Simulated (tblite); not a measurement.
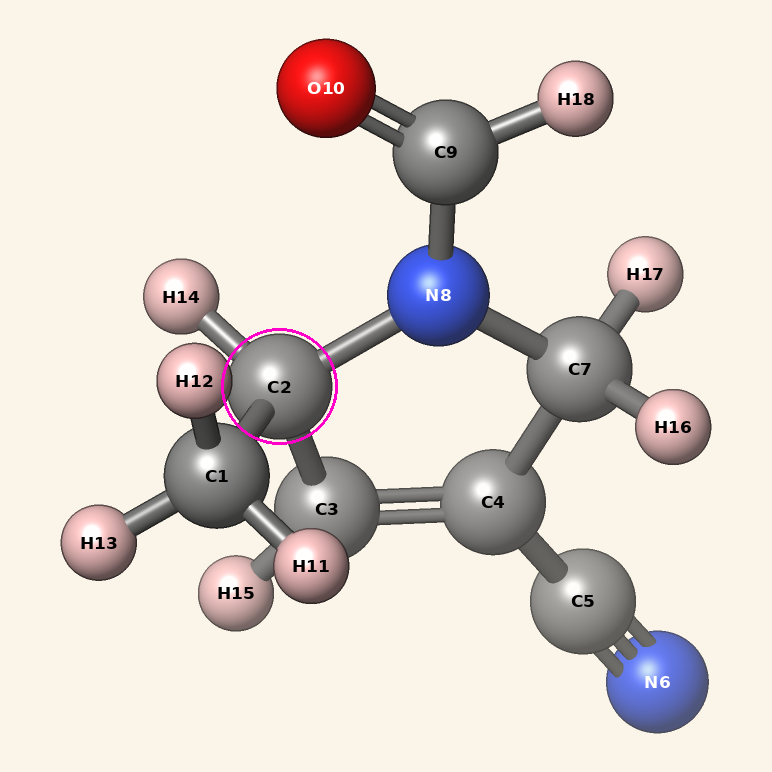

Atoms fade into the background with distance from the viewer. Circles mark the stereogenic atoms. Computed geometry: GFN2-xTB optimisation. A GFN2-xTB frequency run at this geometry shows a minimum.

Q: Assign CIP descriptors.

A: C2: R (priorities N8 > C3 > C1 > H14).
